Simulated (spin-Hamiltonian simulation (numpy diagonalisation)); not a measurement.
# Zero-field µSR signal of a muon near ¹⁹F

Without an applied field, a muon's spin precesses in the fields of nearby nuclear moments. The curve is computed for a muon at rest with one ¹⁹F nucleus 1.13 Å away, averaged over a powder.

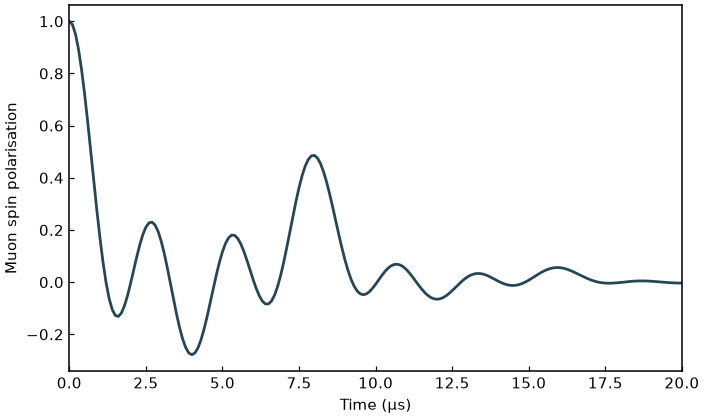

The polarisation first falls to −0.13 at 1.6 µs. Three frequencies in the ratio 1 : 2 : 3 make up the signal, 0.124, 0.249 and 0.373 MHz. The middle one is the dipolar frequency (μ₀/4π) h γ_μ γ_n / r³ with both γ in Hz/T, so the distance follows from it: 1.13 Å. For this arrangement of nuclei a share of 0.17 doesn't oscillate. The whole curve is multiplied by a slow Gaussian damping (0.15 µs⁻¹) that stands for all other nuclei, so it tends to zero at long times.
